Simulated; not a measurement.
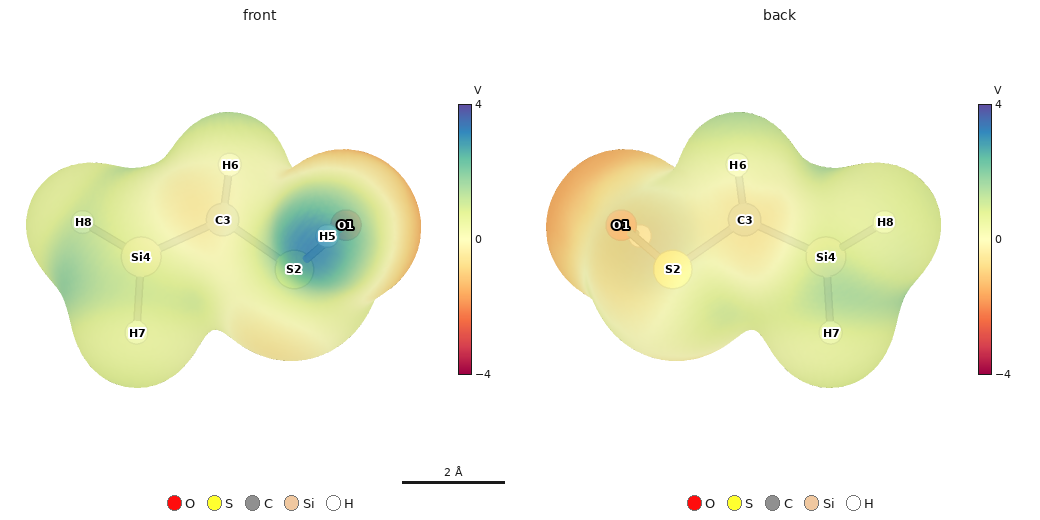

Figure. CH4OSSi. The molecular electrostatic potential painted on the density surface at 0.004 e/bohr³, seen from the front and from behind; red is negative and blue positive.

Method: RKS PBE/cc-pVDZ.

```xyz
8

O    -1.2933    1.5322   -0.8187
S    -0.7137    1.4330    0.8100
C    -0.0822   -0.1709    0.9433
Si   -0.4327   -1.1529    2.3667
H    -2.1645    1.0779   -0.7877
H     0.5687   -0.5358    0.1277
H    -1.2573   -0.5419    3.4637
H     0.5220   -2.2433    2.7709
```

Q: Which sites attract a positive test charge, and which a negative one?

A: A positive charge is drawn to the negative regions and a negative charge to the positive ones. The most negative region (about −1.5 V) lies over O1, the most positive (about +3.1 V) over H5. O1 is a likely acceptor of a hydrogen bond.

Run time: the PBE/cc-pVDZ relaxation behind this (8 atoms in its input) needed 33 s (wall time) on one thread of Arm Neoverse V1, with a peak memory of 0.14 GiB. The host was shared, so the time is rough. The program was a development build.
